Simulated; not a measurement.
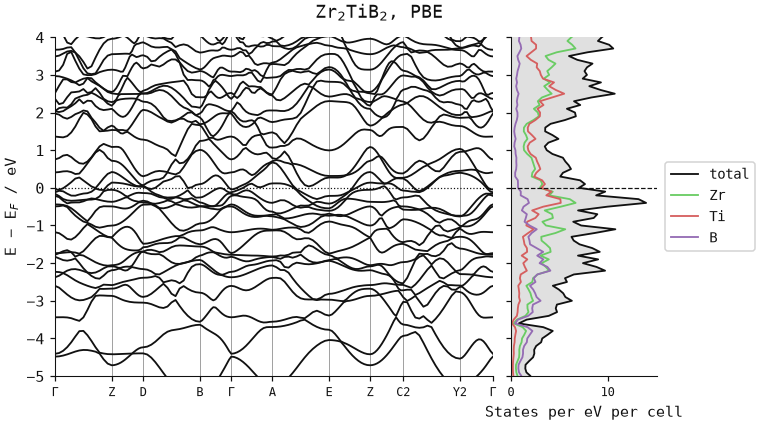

Band structure and density of states. Energies are counted from the Fermi level. The path runs straight from each named point to the next. The partial curves are projected on Löwdin-orthogonalised atomic shells.

System: Zr2TiB2, space group P2/m (No. 10), 10 atoms in the cell; a = 6.22 Å, b = 3.57 Å, c = 6.55 Å, α = 90.00°, β = 101.11°, γ = 90.00°.

Level of theory: DFT PBE, scalar-relativistic, plane waves, PAW, no spin polarisation, 6×10×6 k mesh, Gaussian smearing of 0.1 eV.

Question: Is there a gap at the Fermi level?

Answer: A metal: bands cross the Fermi level along this path.

Question: What carries the states at the Fermi level?

Answer: By projected weight, the states within 0.3 eV of the Fermi level are Zr (45 %) and Ti (45 %).

Question: Where is the tallest peak in the window, and which states make it?

Answer: The tallest peak in the window is at −0.4 eV; by projected weight it is Zr (50 %), Ti (40 %) and B (15 %).

Question: What is the density of states at the Fermi level?

Answer: The density of states at the Fermi level isn't well fixed here: it changes fast, and within 0.3 eV it runs from 5.1 to 13 per eV and cell.

The structure is an invented one, so it need not be a known or stable phase.

The PBE single point behind this (10 atoms in its input) took 4.4 min of wall time on one thread of Arm Neoverse V2, with a peak memory of 1.5 GiB. Command: `dft run input.yaml --threads 1 --pin off --max-ram 2560MiB --backend cpu --events-out ev --progress --plain --runs-dir out`. The host was shared with other jobs. The program was a development build.
